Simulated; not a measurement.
Density-of-states calculation, with input and output: Si

Si (Fd-3m, 2 atoms in the cell), computed with DFT HSE06, scalar-relativistic, plane waves, PAW, no spin polarisation (unnamed code).

The structure was made by a generator, so it may or may not be a known phase. Figures and captions count atoms from 1; the log counts them from 0 in places.

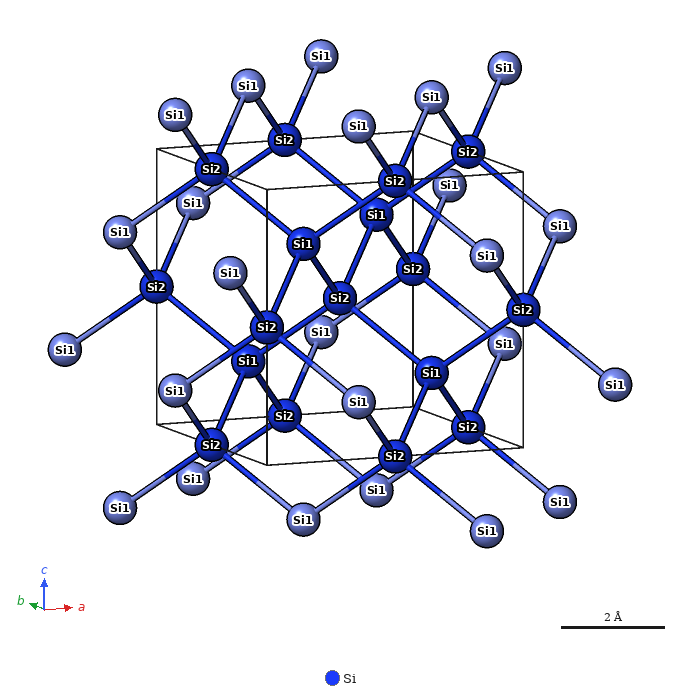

*The input geometry (ball-and-stick view of the cell 4 times as large as that of the calculation, set on its symmetry axes, seen slightly off an axis; neighbours outside the cell are drawn fainter; atoms are numbered from 1 in the order of the input). An atom can appear more than once, as a periodic image.*

## Input file
```yaml
crystal:
  lattice:
    - [0.0, 2.7348876228, 2.7348876228]
    - [2.7348876228, 0.0, 2.7348876228]
    - [2.7348876228, 2.7348876228, 0.0]
  atoms:
    - { symbol: Si, position: [0.75, 0.75, 0.75] }
    - { symbol: Si, position: [0.5, 0.5, 0.5] }
basis:
  ecutwfc: 420
kpoints:
  mp_grid: { grid: [8, 8, 8] }
hamiltonian:
  xc: hse06
scf:
  occupations: { method: gaussian, width: 0.02 }
output:
  forces: true
  stress: true
  eigenvalues: true
  populations: true
  dos: { projected: true, de: 0.02 }
  bader: false
  write_density: true
  write_potential: true
  elf: true
  volumetric_format: npy
```

Run on 1 thread of Intel Xeon @ 2.70GHz, 189 GiB of memory available, shared host.

Launched with:
```bash
dft run input.yaml --threads 1 --pin off --max-ram 2560MiB --backend cpu --events-out ev --progress --plain --runs-dir out
```

## Output
```
Warning: output.stress: scf.convergence.dr2_threshold = 1e-7 eV (the SCF's general default) is looser than the 2e-10 eV advised for a printed stress (1e-10 eV for each atom of the cell: 2). What an SCF threshold leaves in a stress goes as its square root, and in the free energy as the threshold itself, and one threshold admits the most on a small cell: of the crystals measured, under no hybrid functional and no lock of the moments, on runs that ended without the residual-converged pass, on stresses that held no estimate of that error, the worst erred by over 100 MPa in a component at 1e-7 eV an atom and by under 5 at 1e-10. Set scf.convergence.dr2_threshold to 2e-10 eV or tighter. The threshold is an SCF's pass mark: one that does not reach it within its budget of iterations ends unconverged, or closes short of it on a stop that the run arms, and scf.convergence.dr2_threshold's page says what that costs each kind of run
Warning: output.stress: scf.exx.energy_threshold = 1e-6 eV is looser than the 2e-8 eV advised for a stress under a hybrid functional (1e-8 eV for each atom of the cell: 2). Every SCF of the exchange loop can meet its threshold on dr2 while the loop round them stops early: no threshold on dr2 bounds what that leaves in the stress. Set scf.exx.energy_threshold to 2e-8 eV or tighter. The threshold is the loop's pass mark: a loop that does not reach it within its budget of cycles ends unconverged, and scf.exx.energy_threshold's page has the law
Engine: dft, x86_64-unknown-linux-gnu
Pseudopotentials: kind: paw
Pseudopotential: Si, paw, valence charge 4, recommended cutoff 420 eV (normal), Si.paw
Functional definition: HSE06
  parameter a = 0.25
  parameter omega = 0.11/bohr
  exchange = pbe_x - a*pbe_x_sr(omega) + a*exact_x_sr(omega)
  correlation = pbe_c
Crystal: 2 atoms, lattice volume = 40.912 Å³
Basis set: ecut = 420 eV, 821 PW (Γ), exchange–correlation on 54×54×54 points (8 copies of the dense FFT grid, shifted against one another)
Bands: 8, of which v1, the nominal top of the filled ones, is band 4 counted from 1 (3 counted from 0)
Symmetry: 48 space group operations
Space group: Fd-3m (ITA 227), of the structure as read, at distance tolerance 3.4e-5 Å
k-points: 29 of 512
Non-local potential: Si, projectors of the file, l = 0: 2, l = 1: 2, l = 2: 2
PAW form: soft (Blöchl's): semilocal exchange-correlation on the pseudo side does not see the compensation charge
PAW frozen core: Si, regenerated for the run's functional, and the local potential with it (the file was generated under x = pbe(κ = 0.804, μ = 0.2195149727645171), c = pbe(β = 0.06672455060314922))
PAW one-centre angular grid: Si, 110 points (default); XC on 64 Gauss nodes
Initial density: superposition of atomic densities (neutral atoms: chi_scale 0, normalization atom), corrected by the library's trained network
Initial wavefunctions: pseudopotential atomic-orbital guess
Functional: x = pbe(κ = 0.804, μ = 0.2195149727645171), c = pbe(β = 0.06672455060314922), warm-up for x = pbe(κ = 0.804, μ = 0.2195149727645171) + 0.25 (exact − pbe) at short range (hse, ω = 0.20786987370883472 Å⁻¹), c = pbe(β = 0.06672455060314922); HSE06 as pw.x's `hse` composes it (authors' and Libxc's form: `xc: wpbeh`)
SCF iter   1: F=—  HF=-1271.610005 eV  |F-HF|=—  |Δ(HF+E_count)|=         —  Δρ=1.13e-3  dr2=4.11e-4  ethr=1.77e-3  ⟨swp⟩=7.8  Hψ=1194  notcnv=0
preconditioner: auto → none  [insulator: Δε(μ)=0.640 eV  Ē_g=9.378 eV  σ=0.020 eV  W_gap=1.00  n_scr=8 (ndim 8)  ℏωp=16.4 eV  f_vac=0.000  D(μ)=0.00/eV (n_scr^D=0)]
SCF iter   2: F=—  HF=-1271.610159 eV  |F-HF|=—  |Δ(HF+E_count)|=   1.54e-4  Δρ=5.12e-4  dr2=7.09e-5  ethr=5.13e-6  ⟨swp⟩=4.2  Hψ=656  notcnv=0  defer=11
iter 3 solved again at ethr=7.80e-9 eV; its pass at ethr=8.87e-7 eV (dr2=6.24e-7 eV) is discarded
SCF iter   3: F=-1271.610205 eV  HF=-1271.610204 eV  |F-HF|=1.06e-6  |Δ(HF+E_count)|=   4.41e-5  Δρ=5.61e-5  dr2=5.48e-7  ethr=7.80e-9  ⟨swp⟩=3.8  Hψ=875  notcnv=0  defer=1
eigensolver tolerance schedule: the retry pair's looser diagonalisation over-reported the residual by 0.14 of it (diagonalisation noise at 0.14 of the residual, at the tolerance the schedule requests for it); recorded, not acted on — ethr = c·dr2/N_el stays at c = 1.0e-1
SCF 1 stopped early in 3 iterations: F = -1271.610205 eV  dr2 = 5.48e-7
  greatest PAW one-centre occupation: 0.633 electrons in one spin orbital (limit 2), on the Si atom at site 1 (counted from 0), in its partial waves of l = 0
Initial density: handed on by an earlier stage of this run
Initial wavefunctions: those handed on with the density
Functional: x = pbe(κ = 0.804, μ = 0.2195149727645171) + 0.25 (exact − pbe) at short range (hse, ω = 0.20786987370883472 Å⁻¹), c = pbe(β = 0.06672455060314922); HSE06 as pw.x's `hse` composes it (authors' and Libxc's form: `xc: wpbeh`)
Exchange kernel: α = 0.2500, screened, ω = 0.2079 Å⁻¹, Wigner–Seitz truncation, v(0) = 1046.9296 eV·Å³, q-mesh 8×8×8, nearest image of the exchange supercell L = 30.94 Å, pair-density grid 20×20×20, without the augmentation charges, whose exchange is taken in its separable form by FFT convolution over the k-point mesh (sized by the pseudopotential files, 24×24×24 at the most), smooth part of the exact exchange by density-matrix convolution
Frozen-core exchange: fock
SCF iter   1: F=—  HF=-1272.579859 eV  |F-HF|=—  |Δ(HF+E_count)|=         —  Δρ=3.02e-3  dr2=2.86e-3  ethr=6.85e-8  ⟨swp⟩=9.2  Hψ=1496  notcnv=0
preconditioner: auto → none  [insulator: Δε(μ)=1.157 eV  Ē_g=10.732 eV  σ=0.020 eV  W_gap=1.00  n_scr=8 (ndim 8)  ℏωp=16.4 eV  f_vac=0.000  D(μ)=0.00/eV (n_scr^D=0)]
SCF iter   2: F=—  HF=-1272.578730 eV  |F-HF|=—  |Δ(HF+E_count)|=   1.13e-3  Δρ=1.39e-3  dr2=8.28e-4  ethr=6.85e-8  ⟨swp⟩=4.1  Hψ=588  notcnv=0
SCF iter   3: F=—  HF=-1272.581145 eV  |F-HF|=—  |Δ(HF+E_count)|=   2.42e-3  Δρ=4.67e-4  dr2=7.29e-5  ethr=6.85e-8  ⟨swp⟩=5.0  Hψ=694  notcnv=0
SCF iter   4: F=—  HF=-1272.581124 eV  |F-HF|=—  |Δ(HF+E_count)|=   2.11e-5  Δρ=4.47e-5  dr2=6.59e-6  ethr=6.85e-8  ⟨swp⟩=3.0  Hψ=476  notcnv=0
SCF iter   5: F=-1272.581169 eV  HF=-1272.581170 eV  |F-HF|=9.94e-7  |Δ(HF+E_count)|=   4.69e-5  Δρ=7.43e-5  dr2=2.15e-6  ethr=4.82e-9  ⟨swp⟩=4.8  Hψ=716  notcnv=0
SCF 2 stopped early in 5 iterations: F = -1272.581169 eV  dr2 = 2.15e-6
  greatest PAW one-centre occupation: 0.637 electrons in one spin orbital (limit 2), on the Si atom at site 1 (counted from 0), in its partial waves of l = 0
hybrid outer 1: dexx = +3.197e-3 eV, tail = 5.73e-6 eV
Exchange kernel: α = 0.2500, screened, ω = 0.2079 Å⁻¹, Wigner–Seitz truncation, v(0) = 1046.9296 eV·Å³, q-mesh 8×8×8, nearest image of the exchange supercell L = 30.94 Å, pair-density grid 20×20×20, without the augmentation charges, whose exchange is taken in its separable form by FFT convolution over the k-point mesh (sized by the pseudopotential files, 24×24×24 at the most), smooth part of the exact exchange by density-matrix convolution
Frozen-core exchange: fock
SCF iter   1: F=—  HF=-1272.581159 eV  |F-HF|=—  |Δ(HF+E_count)|=         —  Δρ=1.50e-5  dr2=6.79e-8  ethr=3.58e-7  ⟨swp⟩=3.4  Hψ=531  notcnv=0
preconditioner: auto → none  [insulator: Δε(μ)=1.206 eV  Ē_g=10.744 eV  σ=0.020 eV  W_gap=1.00  n_scr=8 (ndim 8)  ℏωp=16.4 eV  f_vac=0.000  D(μ)=0.00/eV (n_scr^D=0)]
SCF iter   2: F=-1272.581159 eV  HF=-1272.581159 eV  |F-HF|=5.54e-10  |Δ(HF+E_count)|=   7.66e-9  Δρ=6.86e-6  dr2=8.27e-9  ethr=8.25e-10  ⟨swp⟩=3.9  Hψ=469  notcnv=0
SCF 3 converged in 2 iterations: F = -1272.581159 eV  dr2 = 8.27e-9
  Residual-converged pass: ⟨swp⟩=3.0  Hψ=448  notcnv=0  max |occ|·‖R‖ = 2.3e-6 eV (tolerance 2.4e-6 eV)  dr2=8.31e-9  dr2_onsite=1.26e-10  max |Δocc| = 0.0e0
```

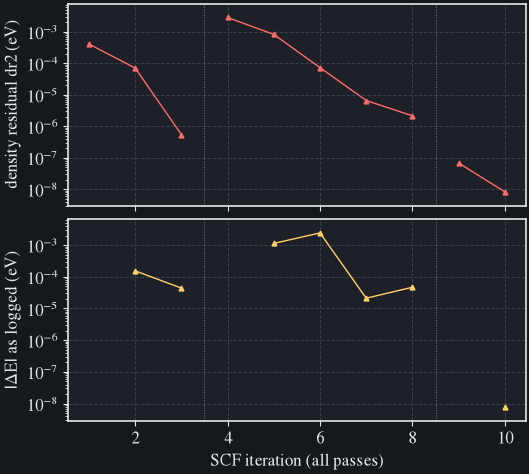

*Convergence of the self-consistent field: density residual dr2 and size of the energy change against the SCF iteration. The run starts with a semilocal functional; after that each stretch between dotted lines is one SCF of the hybrid functional between two exact rebuilds of the exchange operator by the outer loop. Early passes are stopped at a loose threshold.*

The passes take 3, 5 and 2 iterations.

```
hybrid outer 2: dexx = +2.249e-8 eV, tail = 1.71e-8 eV, Δε = 9.61e-4 eV (about 1.06e-4 eV left of the loop's levels)
hybrid SCF converged: 2 outer / 7 inner (+3 warm-up), last move |dexx| = 2.25e-8 eV, tail = 1.71e-8 eV
Stability not checked: this state was not tested for a lower state beside it, because the functional holds exact exchange (a hybrid, or Hartree-Fock), whose exchange loop this test does not read (fock_operator; see scf.lower_state_search)
Free energy (F): -1272.581159 eV
Frozen-core exchange: fock
Harris-Foulkes:  -1272.581159 eV  (|F-HF|=5.54e-10)
Internal energy: -1272.581159 eV  (E = F + TS)
E sigma→0 (E₀):  -1272.581159 eV
Fermi energy:    6.273269 eV
--- Per-component energies (eV) ---
  E_band       = 1.220515
  E_kinetic    = 80.242417
  E_local      = -55.023105  (includes V_loc(G=0)·N_el)
  E_nonlocal   = 50.383843
  E_hartree    = 15.181537
  E_xc         = -89.775934
  E_vxc        = -76.105020  (∫ρ·V_xc dr)
  E_exx        = -11.102239  (= α·E_x^exact, valence–valence)
  E_paw        = -1035.470243  (= ΣΔE_a)
  E_vpaw       = -6.435982  (= ΣTr[D̂ρ^β])
  E_aug_tail   = 0.000013  (compensation charges beyond the density's cutoff)
  E_ewald      = -226.899216
  E_core_change = -0.118233  (= ΣΔE_core)
  E_smearing   = -0.000000  (= −TS)
  E_closure    = 0.000001  (closes the sum)
  Σ components = -1272.581159   (vs F -1272.581159, Δ=2.27e-13)
--- Forces (eV/Å), atoms counted from 1 ---
  atom   1  Si    -0.00000000     0.00000000    -0.00000000
  atom   2  Si    -0.00000000     0.00000000    -0.00000000
  max |Σ_I F_I| component: 2.54e-17 eV/Å
--- Stress (GPa, compression-positive) ---
       -1.575231       0.000000      -0.000000
        0.000000      -1.575231       0.000000
       -0.000000       0.000000      -1.575231
  P = ⅓ Tr σ = -1.5752 GPa (-15.752 kbar)
--- Band table (eV; the first three rows and the last of 29) ---
  k-point 0: bands = ["-7.4616", "5.6704", "5.6704", "5.6704", "8.9703", "8.9703", "8.9703", "9.7146"]
  k-point 1: bands = ["-7.2394", "3.9830", "5.3759", "5.3759", "8.8609", "9.4096", "9.4096", "11.1263"]
  k-point 2: bands = ["-6.5908", "1.4214", "4.8698", "4.8698", "8.3417", "9.9651", "9.9651", "13.4658"]
  k-point 28: bands = ["-2.7508", "-2.7508", "1.5671", "1.5671", "10.7002", "10.7002", "11.5503", "11.5503"]
--- Löwdin populations: 2 sites ---
  site symbol       q [e]
     0     Si      3.9619
     1     Si      3.9619
  spilling = 0.009537 (of n_electrons = 8.000000)
```

## File populations.tsv
```
# site	symbol	l	j	q
# orbitals = lowdin
# n_electrons = 8.000000
# spilling = 0.009537
0	Si	0_3S	-	1.176934
0	Si	1_3P	-	2.784919
1	Si	0_3S	-	1.176934
1	Si	1_3P	-	2.784919
```

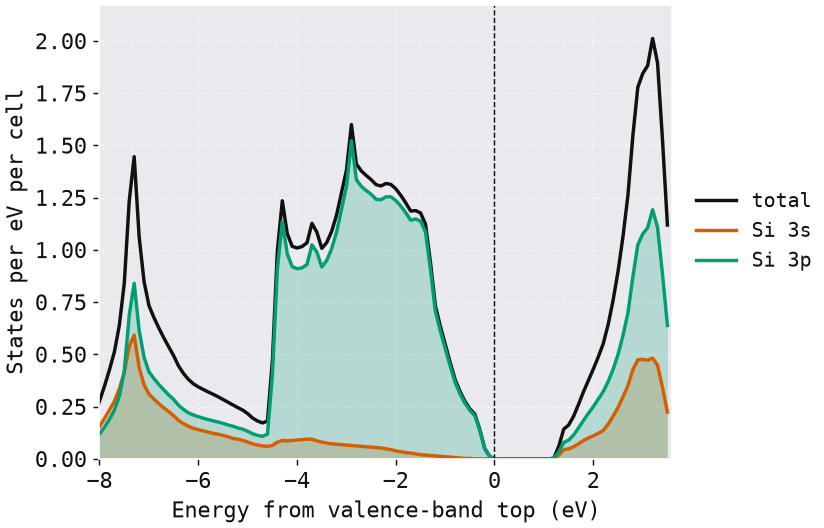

*Density of states (projected on Löwdin-orthogonalised atomic shells), with energies from the valence-band top.*

There is a gap of 1.21 eV on the k-point mesh.

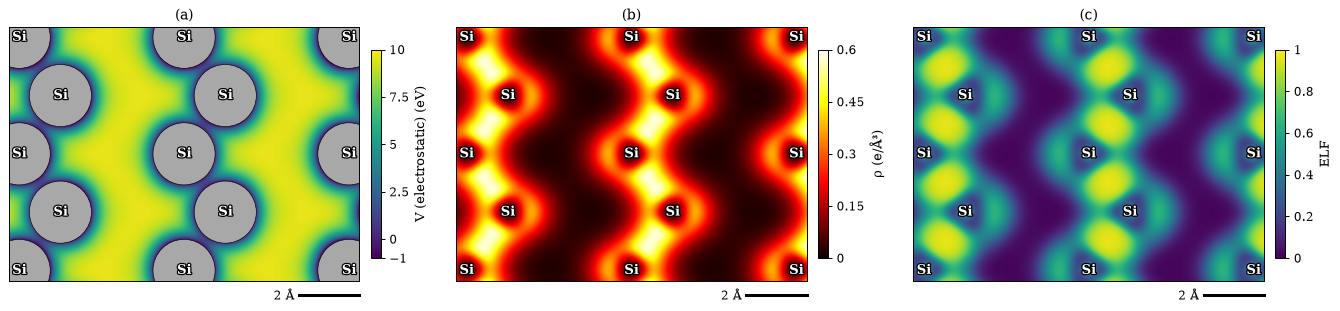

*(a) electrostatic potential (local pseudopotential plus Hartree) felt by an electron; (b) valence pseudo-density; (c) electron localisation function on the (011) plane of the conventional cell. Grey discs, where drawn, cover atomic cores.*

Atoms in the plane: Si. Si–Si (2.37 Å): ρ at the midpoint is about 0.57 e/Å³, a local maximum along the line; the ELF peaks at about 0.95 between the atoms, which marks a shared electron pair. Away from the nuclei the density in this plane falls to 0.02 e/Å³ at its lowest. Outside the cores the potential energy rises away from the atoms and is highest about 2.4 Å from the nearest atoms; outside the discs it spans about 10 eV, and its zero is arbitrary. Core electrons are frozen (PAW), so the fields are smoothed inside the atomic spheres.

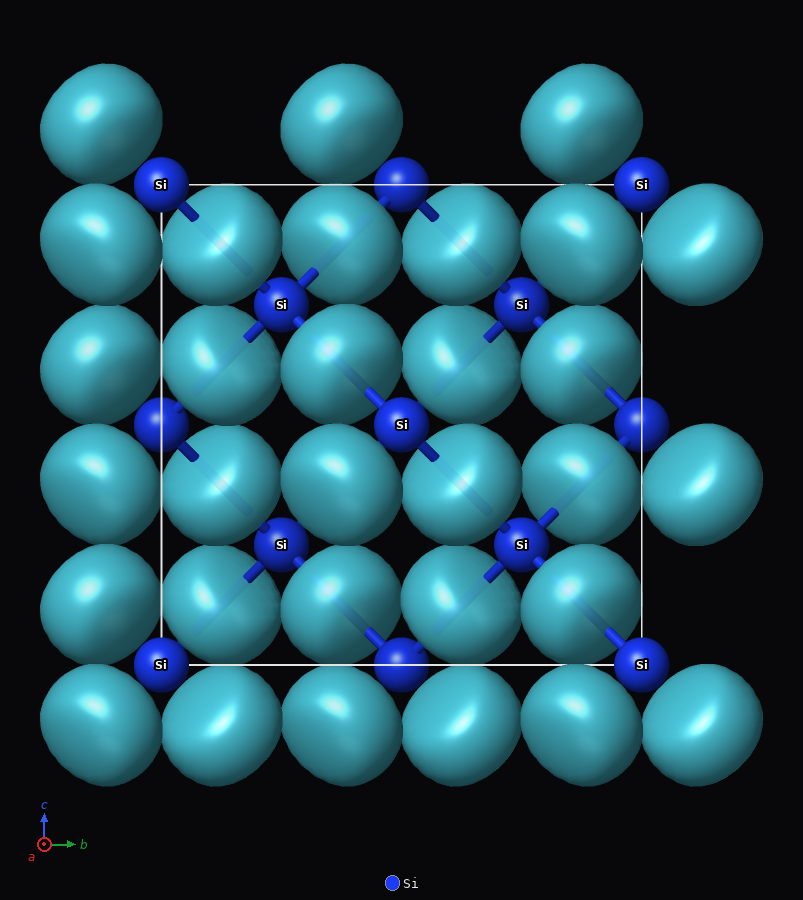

*Isosurface of the electron localisation function at 0.8 (cyan), seen along the a axis. Only the valence region is drawn (cores and ρ < 0.01 e/Å³ removed). Sticks mark near contacts. The outline is the cell set on symmetry axes.*

Values along the shortest contacts: Si–Si (2.37 Å): the ELF peaks at about 0.95 between the atoms (localised, shared-pair bonding).

## Key numbers

- outcome: converged
- space group (tolerance 0.01 Å): Fd-3m (227)
- electrons treated: 8
- free energy: −1272.5812 eV
- Fermi energy: 6.273 eV
- gap on the k-point mesh: 1.21 eV
- pressure: −1.58 GPa
- largest force (length of the vector): under 0.001 eV/Å
- wall time: 62 s
- peak memory: 1.3 GiB

## Remarks

The program warns: the exchange loop's threshold is looser than advised for the stress; the SCF threshold is looser than advised for the printed stress.
